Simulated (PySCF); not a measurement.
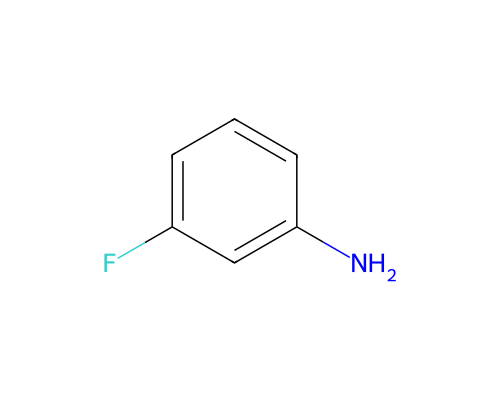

Transcribe the drawing into SMILES.

Nc1cccc(F)c1

Give the formula, hydrogens included.

C6H6FN.

An optimisation with PBE0-D3(BJ)/def2-SVP gave a structure of which point group?

C1.

The parts below concern this one geometry. Atoms keep their numbers from picture to picture. Computed geometry: PBE0-D3(BJ)/def2-SVP optimisation. No frequency run is at hand to confirm it as a minimum.

**NMR shielding**

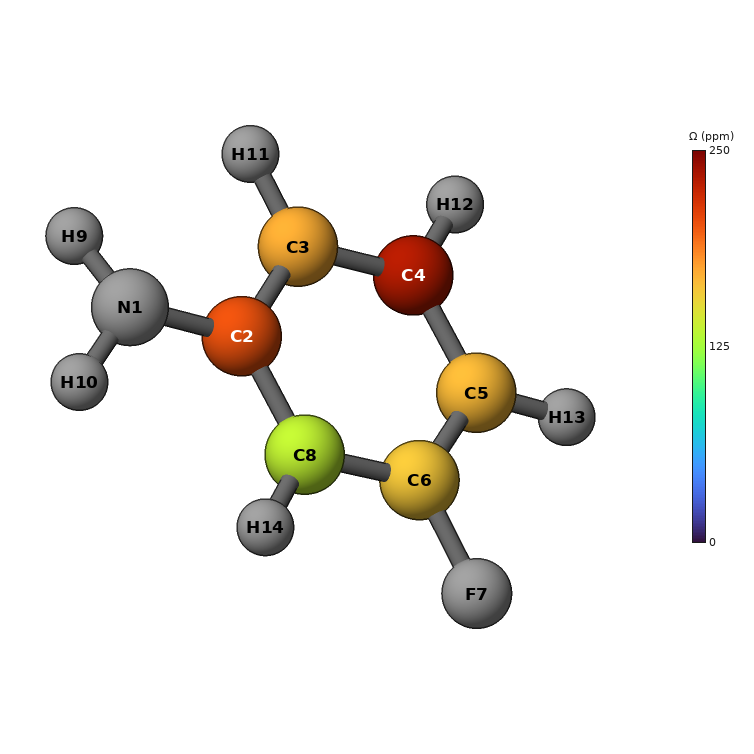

The C atoms are coloured by the span of their shielding tensor. No frequency run is at hand to confirm it as a minimum. Properties computed with GIAO PBE0/cc-pVTZ NMR shielding, non-relativistic, gas phase (PySCF 2.14.0). Principal shieldings σ11 ≤ σ22 ≤ σ33, span Ω = σ33 − σ11, skew κ = 3(σiso − σ22)/Ω.

Which C atom has the most anisotropic shielding?

C4, with a span of 230 ppm.

Give the shielding tensors of the C atoms.

```tsv
atom	σ11	σ22	σ33	σiso	Ω	κ
C2	−52.7	5.9	149.5	34.2	202.2	0.42
C3	−6.5	72.7	164.9	77.0	171.4	0.08
C4	−55.4	36.9	174.4	52.0	229.8	0.20
C5	3.0	69.5	169.3	80.6	166.3	0.20
C6	−73.0	34.0	87.5	16.2	160.5	−0.33
C8	20.7	77.8	156.9	85.1	136.2	0.16
```

Shieldings and span in ppm.

**Electronic properties**

No frequency run is at hand to confirm it as a minimum. Level of theory: PBE0/def2-SVP, gas phase (PySCF 2.14.0).

Predict the main results.

- dipole moment: 2.89 D
- HOMO energy (Kohn–Sham orbital): −5.98 eV
- LUMO energy (Kohn–Sham orbital): 0.05 eV
- HOMO–LUMO gap: 6.02 eV

**Bond orders**

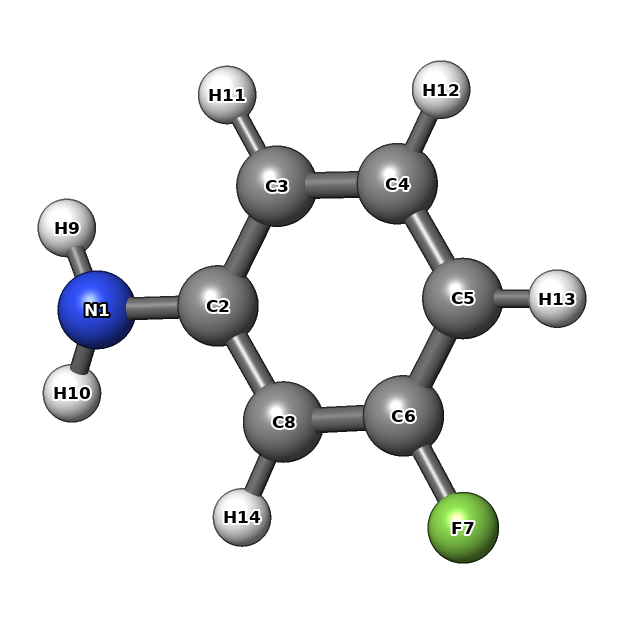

The thickness of each stick grows with its Mayer bond order. No frequency run is at hand to confirm it as a minimum. Computed with PBE0/cc-pVDZ (PySCF 2.14.0).

List the Mayer bond orders of N1–C2, N1–H9, N1–H10, C2–C3, C2–C8, C3–C4, C3–H11, C4–C5, C4–H12, C5–C6, C5–H13, C6–F7, C6–C8, C8–H14.

```tsv
bond	Mayer order	length (Å)
N1–C2	1.24	1.376
N1–H9	0.97	1.011
N1–H10	0.97	1.011
C2–C3	1.35	1.408
C2–C8	1.33	1.405
C3–C4	1.50	1.390
C3–H11	0.94	1.093
C4–C5	1.42	1.394
C4–H12	0.94	1.093
C5–C6	1.41	1.389
C5–H13	0.94	1.090
C6–F7	1.10	1.334
C6–C8	1.44	1.387
C8–H14	0.93	1.092
```

**Charges**

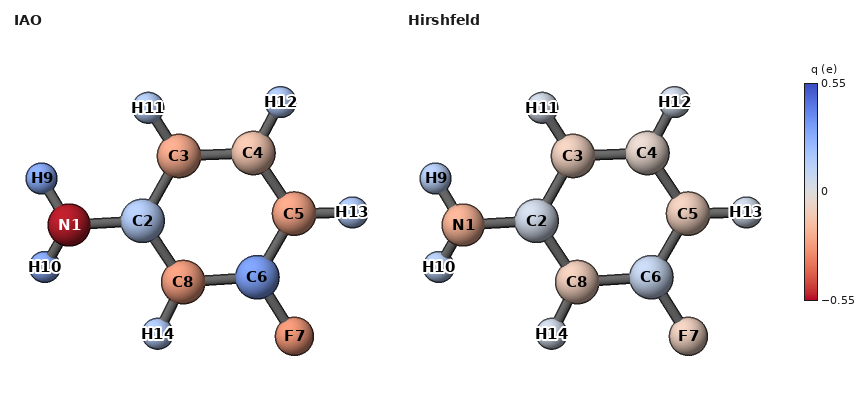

Atomic charges of one calculation by 2 schemes, on one colour scale. No frequency run is at hand to confirm it as a minimum. Method: PBE0/def2-TZVP (PySCF 2.14.0).

Which scheme gives the most polar picture (largest mean size of the charges)?

The IAO charges are the largest in size here.

On which atom do the schemes disagree most?

On N1 (from −0.52 to −0.19 e).

List the charges (e), one line for each set of equivalent atoms.

```csv
atom,IAO,Hirshfeld
N1,−0.52,−0.19
C2,0.14,0.05
C3,−0.22,−0.09
C4,−0.13,−0.05
C5,−0.24,−0.09
C6,0.32,0.08
F7,−0.27,−0.09
C8,−0.25,−0.10
H9,0.28,0.13
H10,0.28,0.13
H11,0.14,0.05
H12,0.16,0.05
H13,0.16,0.05
H14,0.16,0.05
```

Wall time of the runs with 14 atoms in the input: PBE0/def2-SVP NMR shielding, 12 s; PBE0/cc-pVDZ NMR shielding, 13 s; PBE0-D3(BJ)/def2-SVP geometry optimisation, 34 s; PBE0/def2-TZVP NMR shielding, 37 s; PBE0/cc-pVTZ NMR shielding, 44 s. They ran on one thread (processor not recorded). This isn't a like-for-like benchmark.
